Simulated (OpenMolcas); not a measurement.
# [NH4]+ (ammonium) at 3 levels

Aim: a comparison of 3 runs (UHF/STO-3G, PBE0/STO-3G, UPBE/STO-3G) of [NH4]+ (ammonium). 

The calculation is run with OpenMolcas 26.06.

1 further run of the same task is left out (set aside as unsound or not needed).

## 1. The system as given

[NH4]+ has 5 atoms, charge +1, and is taken as a singlet. SMILES: `[NH4+]`. The N1–H4 distance was set to 1.544 Å, away from the relaxed value. At this shape a bond of the SMILES string is far longer than usual.

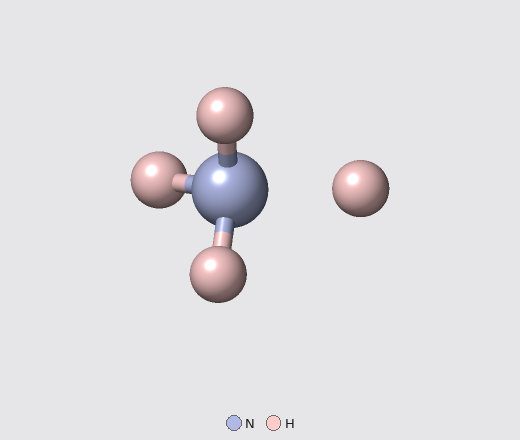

The structure, seen from a chosen angle (nitrogen light blue, hydrogen pink).

## 2. A single-point energy at UHF/STO-3G (run 1)

calc.input reads:

```
>>> EXPORT MOLCAS_PRINT=2

&GATEWAY
  BasLib=$CurrDir
  Coord
  5
  angstrom
  N       -0.011920       0.318758       0.404105
  H        0.443870      -0.132012       1.209765
  H       -0.989900       0.536248       0.640665
  H        0.024080      -0.637350      -0.808220
  H        0.485880       1.189188       0.170145
  Basis=STO-3G
  Group=NoSym

&SEWARD

&SCF
  UHF
  Charge=1
  Thresholds=1e-10 1e-07 1e-07 1e-05
  Scramble=0.25
  PrOrbitals=1 1
```

The basis set STO-3G is read from a file made from the Basis Set Exchange's data (not shown).

Launch:

```console
$ export MOLCAS_MEM=1860
$ pymolcas calc.input > calc.log
```

Standard output:

```text
--- Start Module: gateway ---
[...]
--- Stop Module: gateway /rc=_RC_ALL_IS_WELL_ ---
--- Start Module: seward ---
[...]
      Basis functions            9
--- Stop Module: seward /rc=_RC_ALL_IS_WELL_ ---
--- Start Module: scf ---
[...]
       Convergence after  21 Iterations
[...]
::    Total SCF energy                                -55.7542346278
[...]
      Total spin, S                                    -0.0000000000
[...]
      Total electronic charge=   10.000000
      Total            charge=    1.000000
[...]
      Dipole Moment (debye):
      Origin of the operator (angstrom)=   -0.0113    0.3009    0.3815
                   X=  2.9268E-02               Y= -7.8699E-01               Z= -9.9736E-01           Total=  1.2708E+00
      Center of Charge (angstrom)
[...]
--- Stop Module: scf /rc=_RC_ALL_IS_WELL_ ---
[...]
```

It took 1.7 s on 1 thread of Arm Neoverse V2, shared host; peak memory 0.37 GiB.

## 3. A single-point energy at PBE0/STO-3G (run 2)

calc.inp reads:

```
>>> EXPORT MOLCAS_PRINT=2

&GATEWAY
  BasLib = $CurrDir
  Coord
  5
  angstrom
  N       -0.011920       0.318758       0.404105
  H        0.443870      -0.132012       1.209765
  H       -0.989900       0.536248       0.640665
  H        0.024080      -0.637350      -0.808220
  H        0.485880       1.189188       0.170145
  Basis = STO-3G
  Group = NoSym

&SEWARD
  GridInput
  Grid=UltraFine
  End of Grid

&SCF
  Charge = 1
  KSDFT = PBE0
  Thresholds = 1e-10 1e-07 1e-07 1e-05
  PrOrbitals = 1 1
```

The basis set STO-3G is read from a file made from the Basis Set Exchange's data (not shown).

Launch:

```console
$ export MOLCAS_MEM=1860
$ pymolcas calc.inp > calc.log
```

Standard output:

```text
--- Start Module: gateway ---
[...]
--- Stop Module: gateway /rc=_RC_ALL_IS_WELL_ ---
--- Start Module: seward ---
[...]
      Basis functions            9
--- Stop Module: seward /rc=_RC_ALL_IS_WELL_ ---
--- Start Module: scf ---
[...]
       Convergence after  13 Iterations
[...]
::    Total KS-DFT energy                             -56.0513460590
[...]
      Total spin, S                                     0.0000000000
[...]
      Total electronic charge=   10.000000
      Total            charge=    1.000000
[...]
      Dipole Moment (debye):
      Origin of the operator (angstrom)=   -0.0113    0.3009    0.3815
                   X=  2.2715E-02               Y= -6.1427E-01               Z= -7.7834E-01           Total=  9.9180E-01
      Center of Charge (angstrom)
[...]
--- Stop Module: scf /rc=_RC_ALL_IS_WELL_ ---
[...]
```

It took 4.2 s on 1 thread of Arm Neoverse V2, shared host; peak memory 0.37 GiB.

## 4. A single-point energy at UPBE/STO-3G (run 3)

calc.input reads:

```
* H4N Kohn-Sham DFT

&GATEWAY
 BasLib=$CurrDir
 Coord
 5
 angstrom
 N       -0.011920       0.318758       0.404105
 H        0.443870      -0.132012       1.209765
 H       -0.989900       0.536248       0.640665
 H        0.024080      -0.637350      -0.808220
 H        0.485880       1.189188       0.170145
 Basis=STO-3G
 Group=NoSym

&SEWARD
 GridInput
 Grid=UltraFine
 End of Grid

&SCF
 UHF
 Charge=1
 KSDFT=PBE
 Thresholds=1e-10 1e-07 1e-07 1e-05
 Scramble=0.25
 PrOrbitals=1 1
```

The basis set STO-3G is read from a file made from the Basis Set Exchange's data (not shown).

Launch:

```console
$ export MOLCAS_MEM=1860
$ pymolcas calc.input > calc.log
```

Standard output:

```text
--- Start Module: gateway ---
[...]
--- Stop Module: gateway /rc=_RC_ALL_IS_WELL_ ---
--- Start Module: seward ---
[...]
      Basis functions            9
--- Stop Module: seward /rc=_RC_ALL_IS_WELL_ ---
--- Start Module: scf ---
[...]
       Convergence after  16 Iterations
[...]
::    Total KS-DFT energy                             -56.0437593849
[...]
      Total spin, S                                    -0.0000000000
[...]
      Total electronic charge=   10.000000
      Total            charge=    1.000000
[...]
      Dipole Moment (debye):
      Origin of the operator (angstrom)=   -0.0113    0.3009    0.3815
                   X=  2.0088E-02               Y= -5.4489E-01               Z= -6.9035E-01           Total=  8.7971E-01
      Center of Charge (angstrom)
[...]
--- Stop Module: scf /rc=_RC_ALL_IS_WELL_ ---
[...]
```

Run time: 5.4 s. Hardware: 1 thread of Arm Neoverse V2, shared host; peak memory 0.37 GiB.

## 5. Overview of the runs

```csv
run,level,scramble,integration grid,energy (Eh),HOMO energy (eV),LUMO energy (eV),HOMO–LUMO gap (eV),wall time
1,UHF/STO-3G,0.25,–,-55.754235,-22.35,-2.22,20.13,1.7 s
2,PBE0/STO-3G,–,UltraFine,-56.051346,-18.96,-7.20,11.76,4.2 s
3,UPBE/STO-3G,0.25,UltraFine,-56.043759,-17.53,-8.62,8.91,5.4 s
```

## 6. What came out

| quantity | value |
| --- | --- |
| run 3: total energy | -56.04376 Eh |
| run 3: HOMO energy | -17.53 eV |
| run 3: LUMO energy | -8.62 eV |
| run 3: HOMO–LUMO gap | 8.91 eV |

What this shows: The HOMO–LUMO gap runs from 8.91 eV (UPBE/STO-3G) to 20.13 eV (UHF/STO-3G). Exact exchange widens orbital gaps. Totals of different functionals can't be ranked against each other. In runs 1, 2, 3 the basis is minimal, so the values are rough. All runs together took 11 s, the longest 5.4 s.
